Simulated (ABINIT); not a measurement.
## Run report: SiO, single-point calculation

The run: single-point calculation of SiO (2 atoms in the cell). Method and program: Kohn-Sham DFT of a periodic cell, PBE, PseudoDojo NC SR PBE v0.4 stringent, no spin polarisation (ABINIT 10.8.3).

The structure was built on a prototype by a generator; it need not be a known phase.

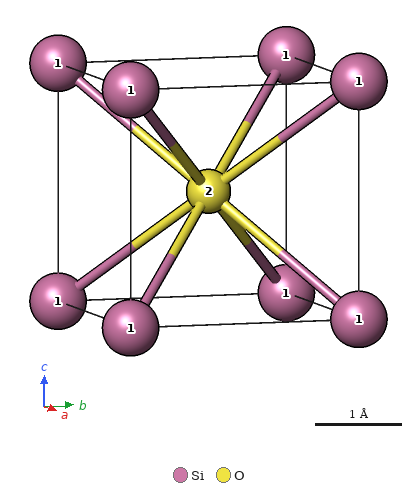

Fig. 1: The structure as given in the input (ball-and-stick view of the cell of the calculation, seen slightly off an axis; atoms are numbered from 1 in the order of the input). An atom can appear more than once, as a periodic image. Near neighbours in the periodic cell (some may lie outside the picture): Si has 8 O at 2.42 Å; O has 8 Si at 2.42 Å.

**The input**
```
# Pseudopotentials
pp_dirpath "./"
pseudos "Si.upf, O.upf"

# Structure
acell 5.2911846775 5.2911846775 5.2911846775
rprim
     1.0000000000     0.0000000000     0.0000000000
     0.0000000000     1.0000000000     0.0000000000
     0.0000000000     0.0000000000     1.0000000000
ntypat 2
znucl 14 8
natom 2
typat 1 2
xred
     0.0000000000     0.0000000000     0.0000000000
     0.5000000000     0.5000000000     0.5000000000
chkprim 0
chksymtnons 0
tolsym 1.0e-6

# Plane-wave basis
ecut 46.0

# k points
kptopt 1
ngkpt 7 7 7
nshiftk 1
shiftk 0.0 0.0 0.0

# Exchange and correlation
ixc 11

# Bands and occupations
nband 9
occopt 3
tsmear 0.05 eV

# SCF cycle
nstep 100
tolvrs 1.0e-10

# Output
iomode 3
prtwf 0
prteig 0
prtebands 0
enunit 2
prtden 1
prtvha 1
prtvclmb 1
prtpot 1
prtelf 1
```

Machine: 1 thread of Intel Xeon @ 2.50GHz (Skylake/Cascade Lake), 32 GiB of memory available, shared host.

Run as:
```bash
abinit run.abi > log 2>&1
```

**Output**
```
.Version 10.8.3 of ABINIT
 Symmetries : space group Pm -3 m (#221); Bravais cP (primitive cubic)
================================================================================
 Values of the parameters that define the memory need of the present run
     intxc =       0    ionmov =       0      iscf =       7    lmnmax =       6
     lnmax =       6     mgfft =      36  mpssoang =       3    mqgrid =    3001
     natom =       2  nloc_mem =       1    nspden =       1   nspinor =       1
    nsppol =       1      nsym =      48    n1xccc =    2501    ntypat =       2
    occopt =       3   xclevel =       2
       mpw =        2236          nfft =       46656          nkpt =          20
================================================================================
================================================================================

--------------------------------------------------------------------------------
------------- Echo of variables that govern the present computation ------------
--------------------------------------------------------------------------------
 -outvars: echo values of preprocessed input variables --------
            acell      5.2911846775E+00  5.2911846775E+00  5.2911846775E+00 Bohr
              amu      2.80855000E+01  1.59994000E+01
          chkprim           0
      chksymtnons           0
             ecut      4.60000000E+01 Hartree
           enunit           2
              ixc          11
         kptrlatt        7    0    0      0    7    0      0    0    7
          kptrlen      3.70382927E+01
            natom           2
            nband           9
            ngfft          36      36      36
             nkpt          20
            nstep         100
             nsym          48
           ntypat           2
           occopt           3
        prtebands           0
           prteig           0
           prtelf           1
           prtpot           1
         prtvclmb           1
           prtvha           1
            prtwf           0
          spgroup         221
           tolsym      1.00000000E-06
           tolvrs      1.00000000E-10
           tsmear      1.83746611E-03 Hartree
            typat      1  2
           xangst      0.0000000000E+00  0.0000000000E+00  0.0000000000E+00
                       1.3999871741E+00  1.3999871741E+00  1.3999871741E+00
            xcart      0.0000000000E+00  0.0000000000E+00  0.0000000000E+00
                       2.6455923388E+00  2.6455923388E+00  2.6455923388E+00
             xred      0.0000000000E+00  0.0000000000E+00  0.0000000000E+00
                       5.0000000000E-01  5.0000000000E-01  5.0000000000E-01
            znucl       14.00000    8.00000

================================================================================

 chkinp: Checking input parameters for consistency.

================================================================================
== DATASET  1 ==================================================================

--- !DatasetInfo
iteration_state: {dtset: 1, }
dimensions: {natom: 2, nkpt: 20, mband: 9, nsppol: 1, nspinor: 1, nspden: 1, mpw: 2236, }
cutoff_energies: {ecut:  46.0, pawecutdg:  -1.0, }
electrons: {nelect:   1.00000000E+01, charge:   0.00000000E+00, occopt:   3.00000000E+00, tsmear:   1.83746611E-03, }
meta: {optdriver: 0, ionmov: 0, optcell: 0, iscf: 7, paral_kgb: 0, }
...

 Exchange-correlation functional for the present dataset will be:
  GGA: Perdew-Burke-Ernzerhof functional - ixc=11
  J.P.Perdew, K.Burke, M.Ernzerhof, PRL 77, 3865 (1996)

 Real(R)+Recip(G) space primitive vectors, cartesian coordinates (Bohr,Bohr^-1):
 R(1)=  5.2911847  0.0000000  0.0000000  G(1)=  0.1889936  0.0000000  0.0000000
 R(2)=  0.0000000  5.2911847  0.0000000  G(2)=  0.0000000  0.1889936  0.0000000
 R(3)=  0.0000000  0.0000000  5.2911847  G(3)=  0.0000000  0.0000000  0.1889936
 Unit cell volume ucvol=  1.4813537E+02 bohr^3
 Angles (23,13,12)=  9.00000000E+01  9.00000000E+01  9.00000000E+01 degrees

 getcut: wavevector=  0.0000  0.0000  0.0000  ngfft=  36  36  36
         ecut(hartree)=     46.000   => boxcut(ratio)=   2.22846

 getcut : COMMENT -
  Note that boxcut > 2.2 ; recall that boxcut=Gcut(box)/Gcut(sphere) = 2
  is sufficient for exact treatment of convolution.
  Such a large boxcut is a waste : you could raise ecut
  e.g. ecut=   57.109574 Hartrees makes boxcut=2

--- Pseudopotential description ------------------------------------------------
- pspini: atom type   1  psp file is ./Si.upf
12 -101130 2 -1 1510                          pspcod,pspxc,lmax,lloc,mmax
     nproj     2     2     2

- pspini: atom type   2  psp file is ./O.upf
12 -101130 2 -1 936                           pspcod,pspxc,lmax,lloc,mmax
     nproj     2     2     1

   1.55132702E+02                                ecore*ucvol(ha*bohr**3)
--------------------------------------------------------------------------------

================================================================================

--- !BeginCycle
iteration_state: {dtset: 1, }
solver: {iscf: 7, nstep: 100, nline: 4, wfoptalg: 0, }
tolerances: {tolvrs: 1.00E-10, }
...

     iter   Etot(hartree)      deltaE(h)  residm     vres2
 ETOT  1  -20.582609553079    -2.058E+01 6.815E-02 6.821E+02
 ETOT  2  -20.193994573996     3.886E-01 1.926E-02 2.467E+03
 ETOT  3  -20.727295193118    -5.333E-01 7.538E-03 2.234E+01
 ETOT  4  -20.731307790565    -4.013E-03 2.048E-04 5.818E-02
 ETOT  5  -20.731310352004    -2.561E-06 6.304E-05 2.290E-02
 ETOT  6  -20.731314336981    -3.985E-06 1.235E-05 3.758E-04
 ETOT  7  -20.731314414652    -7.767E-08 2.177E-05 1.917E-06
 ETOT  8  -20.731314414677    -2.520E-11 4.508E-06 7.724E-07
 ETOT  9  -20.731314414862    -1.851E-10 9.820E-06 2.879E-08
 ETOT 10  -20.731314414868    -5.933E-12 2.210E-06 4.238E-12

 At SCF step   10       vres2   =  4.24E-12 < tolvrs=  1.00E-10 =>converged.

 Compute ELF
--------------------------------------------------------------------------------

 Compute kinetic energy density

 Compute gradient of the electron density
 Electron Localization Function (ELF) [min:0;max:1]
)     Maximum=    8.4492E-01  at reduced coord.    0.5833    0.6111    0.6389
)     Minimum=    3.5241E-05  at reduced coord.    0.0000    0.0000    0.0000
   Integrated=    6.0973E+01

--------------------------------------------------------------------------------
 End of ELF section

 Cartesian components of stress tensor (hartree/bohr^3)
  sigma(1 1)=  3.73213007E-07  sigma(3 2)=  0.00000000E+00
  sigma(2 2)=  3.73213007E-07  sigma(3 1)=  0.00000000E+00
  sigma(3 3)=  3.73213007E-07  sigma(2 1)=  0.00000000E+00

--- !ResultsGS
iteration_state: {dtset: 1, }
comment   : Summary of ground state results
lattice_vectors:
- [  5.2911847,   0.0000000,   0.0000000, ]
- [  0.0000000,   5.2911847,   0.0000000, ]
- [  0.0000000,   0.0000000,   5.2911847, ]
lattice_lengths: [   5.29118,    5.29118,    5.29118, ]
lattice_angles: [ 90.000,  90.000,  90.000, ] # degrees, (23, 13, 12)
lattice_volume:   1.4813537E+02
convergence: {deltae: -5.933E-12, res2:  4.238E-12, residm:  2.210E-06, diffor: null, }
etotal    :  -2.07313144E+01
entropy   :   0.00000000E+00
fermie    :   2.44240238E-01
cartesian_stress_tensor: # hartree/bohr^3
- [  3.73213007E-07,   0.00000000E+00,   0.00000000E+00, ]
- [  0.00000000E+00,   3.73213007E-07,   0.00000000E+00, ]
- [  0.00000000E+00,   0.00000000E+00,   3.73213007E-07, ]
pressure_GPa:  -1.0980E-02
xred      :
- [  0.0000E+00,   0.0000E+00,   0.0000E+00, Si]
- [  5.0000E-01,   5.0000E-01,   5.0000E-01,  O]
cartesian_forces: # hartree/bohr
- [ -0.00000000E+00,  -0.00000000E+00,  -0.00000000E+00, ]
- [ -0.00000000E+00,  -0.00000000E+00,  -0.00000000E+00, ]
force_length_stats: {min:   0.00000000E+00, max:   0.00000000E+00, mean:   0.00000000E+00, }
...

 Integrated electronic density in atomic spheres:
 ------------------------------------------------
 Atom  Sphere_radius  Integrated_density
    1        2.00000          1.54601593
    2        2.00000          6.00693280
================================================================================

 ----iterations are completed or convergence reached----

 Mean square residual over all n,k,spin=   16.346E-09; max=  22.098E-07
 reduced coordinates (array xred) for    2 atoms
       0.000000000000      0.000000000000      0.000000000000
       0.500000000000      0.500000000000      0.500000000000
 rms dE/dt=  0.0000E+00; max dE/dt=  0.0000E+00; dE/dt below (all hartree)
    1       0.000000000000      0.000000000000      0.000000000000
    2       0.000000000000      0.000000000000      0.000000000000

 cartesian coordinates (angstrom) at end:
    1      0.00000000000000     0.00000000000000     0.00000000000000
    2      1.39998717405630     1.39998717405630     1.39998717405630

 cartesian forces (hartree/bohr) at end:
    1     -0.00000000000000    -0.00000000000000    -0.00000000000000
    2     -0.00000000000000    -0.00000000000000    -0.00000000000000
 frms,max,avg= 0.0000000E+00 0.0000000E+00   0.000E+00  0.000E+00  0.000E+00 h/b

 cartesian forces (eV/Angstrom) at end:
    1     -0.00000000000000    -0.00000000000000    -0.00000000000000
    2     -0.00000000000000    -0.00000000000000    -0.00000000000000
 frms,max,avg= 0.0000000E+00 0.0000000E+00   0.000E+00  0.000E+00  0.000E+00 e/A
 length scales=  5.291184677500  5.291184677500  5.291184677500 bohr
              =  2.799974348113  2.799974348113  2.799974348113 angstroms
 Fermi (or HOMO) energy (hartree) =   0.24424   Average Vxc (hartree)=  -0.41920
 Eigenvalues (hartree) for nkpt=  20  k points:
 kpt#   1, nband=  9, wtk=  0.00292, kpt=  0.0000  0.0000  0.0000 (reduced coord)
  -0.48377   -0.00527    0.12624    0.12624    0.12624    0.46742    0.46742    0.55017
   0.55017
      occupation numbers for kpt#   1
   2.00000    2.00000    2.00000    2.00000    2.00000    0.00000    0.00000    0.00000
   0.00000
 prteigrs : prtvol=0 or 1, do not print more k-points.

 Fermi (or HOMO) energy (eV) =   6.64612   Average Vxc (eV)= -11.40704
 Eigenvalues (   eV  ) for nkpt=  20  k points:
 kpt#   1, nband=  9, wtk=  0.00292, kpt=  0.0000  0.0000  0.0000 (reduced coord)
 -13.16398   -0.14352    3.43521    3.43521    3.43521   12.71910   12.71910   14.97096
  14.97096
 prteigrs : prtvol=0 or 1, do not print more k-points.

--- !EnergyTerms
iteration_state     : {dtset: 1, }
comment             : Components of total free energy in Hartree
kinetic             :  1.24025510462413E+01
hartree             :  4.47638452772570E+00
xc                  : -5.66851452916907E+00
Ewald energy        : -1.75794653591867E+01
psp_core            :  1.04723608247201E+00
local_psp           : -1.34947147325284E+01
non_local_psp       : -1.91445727066841E+00
internal            : -2.07309802351136E+01
'-kT*entropy'       : -3.34179754450637E-04
total_energy        : -2.07313144148680E+01
total_energy_eV     : -5.64127803929848E+02
band_energy         : -2.39049171155762E-01
...

 Cartesian components of stress tensor (hartree/bohr^3)
  sigma(1 1)=  3.73213007E-07  sigma(3 2)=  0.00000000E+00
  sigma(2 2)=  3.73213007E-07  sigma(3 1)=  0.00000000E+00
  sigma(3 3)=  3.73213007E-07  sigma(2 1)=  0.00000000E+00

-Cartesian components of stress tensor (GPa)         [Pressure= -1.0980E-02 GPa]
- sigma(1 1)=  1.09803058E-02  sigma(3 2)=  0.00000000E+00
- sigma(2 2)=  1.09803058E-02  sigma(3 1)=  0.00000000E+00
- sigma(3 3)=  1.09803058E-02  sigma(2 1)=  0.00000000E+00

== END DATASET(S) ==============================================================
================================================================================

 -outvars: echo values of variables after computation  --------
            acell      5.2911846775E+00  5.2911846775E+00  5.2911846775E+00 Bohr
           etotal     -2.0731314415E+01
            fcart     -0.0000000000E+00 -0.0000000000E+00 -0.0000000000E+00
                      -0.0000000000E+00 -0.0000000000E+00 -0.0000000000E+00
           strten      3.7321300709E-07  3.7321300709E-07  3.7321300709E-07
                       0.0000000000E+00  0.0000000000E+00  0.0000000000E+00
           xangst      0.0000000000E+00  0.0000000000E+00  0.0000000000E+00
                       1.3999871741E+00  1.3999871741E+00  1.3999871741E+00
             xred      0.0000000000E+00  0.0000000000E+00  0.0000000000E+00
                       5.0000000000E-01  5.0000000000E-01  5.0000000000E-01
 Calculation completed.
```

**Summary**

- outcome: converged
- space group (tolerance 0.01 Å): Pm-3m (221)
- electrons treated: 10
- free energy: −564.1278 eV
- Fermi energy: 6.646 eV
- gap on the k-point mesh: none (metallic)
- pressure: −0.01 GPa
- largest force (length of the vector): under 0.001 eV/Å
- wall time: 16 s
- peak memory: 0.07 GiB
